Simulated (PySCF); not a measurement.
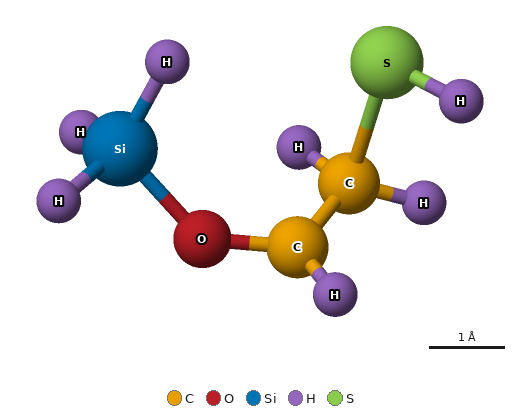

Fig. 1: The input geometry (ball-and-stick view, seen at a tilt). Bond lengths as drawn: C–C 1.45 Å, C–H 1.06 to 1.10 Å, C–O 1.29 Å, C–S 2.03 Å, H–S 1.33 Å, H–Si 1.42 to 1.55 Å and O–Si 1.65 Å.

**EPR calculation, with input and output: C2H7OSSi**

The run: EPR calculation of C2H7OSSi, multiplicity 2. Method and program: UKS B3LYP, pcH-1 on C H O S Si, non-relativistic, mean-field spin-orbit, GIAO (PySCF 2.14.0).

The input:
```
{"job": {"kind": "epr", "basis": "pcH-1"}, "charge": 0, "multiplicity": 2, "parts": [{"atoms": "0-8", "charge": 0, "multiplicity": 2}, {"atoms": "9-11", "charge": 0, "multiplicity": 1}]}
C      0.014881    -1.504604    -1.399453
C     -0.477177    -0.476727    -2.300130
O     -0.011661     0.714396    -2.161170
Si     0.302141     1.758099    -0.926124
H      0.871856    -1.181633    -0.856413
H     -0.077579    -2.571530    -1.663701
H     -0.127987     2.896523    -1.665384
H     -0.506377     1.403887     0.190020
H      1.808244     1.608122    -0.596942
S     -1.317703    -1.480806     0.135756
H     -2.340527    -2.084601    -0.453155
H     -1.287570    -0.634110    -2.993750
```

The first line tells a small driver script what to run in PySCF; the rest is the geometry in Å.

Launch command:
```bash
OMP_NUM_THREADS=1 python <driver script> task.json out
```

What the program printed:
```
UKS, coarse grid
  cycle   1  E = -843.21072243  |g| = 4.99e-01
  cycle   2  E = -843.07725598  |g| = 7.91e-01
  cycle   3  E = -843.29414479  |g| = 9.30e-02
  cycle   4  E = -843.29726947  |g| = 4.16e-02
  cycle   5  E = -843.29813374  |g| = 1.19e-02
  cycle   6  E = -843.29820359  |g| = 4.68e-03
  cycle   7  E = -843.29822046  |g| = 1.90e-03
  cycle   8  E = -843.29822251  |g| = 1.08e-03
  cycle   9  E = -843.29822206  |g| = 2.59e-04
UKS, final grid
  cycle   1  E = -843.29828409  |g| = 3.37e-04
  cycle   2  E = -843.29828402  |g| = 4.95e-04
  cycle   3  E = -843.29828414  |g| = 4.58e-05
  cycle   4  E = -843.29828414  |g| = 1.35e-05
E = -843.29828414 Eh   <S^2> = 0.7579 (exact 0.7500)
g shifts (ppm)      1          2          3
  rmc          -213       -213       -213
  gc             18         -6         13
  oz_so        -533        -69       2318
  total        -727       -288       2119
hyperfine (MHz)  atom isotope    a_iso     a_fc   dipolar eigenvalues
    0   13C      -5.62      -5.57     -7.34      1.73      5.61
    1   13C      69.08      69.08    -67.14    -65.89    133.03
    2   17O     -26.25     -26.26    -43.04     21.17     21.87
    3  29Si     -22.21     -22.25     -8.07      3.65      4.42
    4    1H      13.67      13.70     -5.79     -2.03      7.82
    5    1H      25.70      25.72     -5.31     -1.30      6.61
    6    1H      -2.09      -2.09     -2.36     -2.03      4.39
    7    1H      12.10      12.11     -3.06     -0.89      3.95
    8    1H       5.34       5.34     -1.76     -1.48      3.24
    9   33S      48.86      48.82    -28.42    -26.30     54.72
   10    1H     -11.23     -11.36     -8.37      0.16      8.21
   11    1H     -51.09     -51.12    -30.93     -0.87     31.80
```

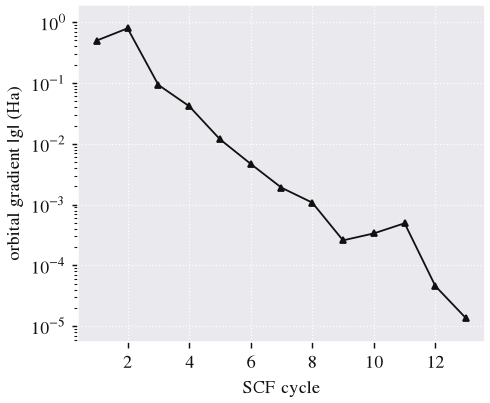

Fig. 2: Convergence of the self-consistent field: orbital gradient |g| against the SCF cycle. All cycles printed in the log are drawn one after another.

Results in brief:

- outcome: converged
- total energy: −843.298284 hartree
- ⟨S²⟩: 0.758
- isotropic g: 2.0027
- hardware: 1 CPU thread, shared host
- wall time: 71 s
- peak memory: 0.7 GiB

Hardware used: one thread of Arm Neoverse N1. The machine was shared with other jobs.
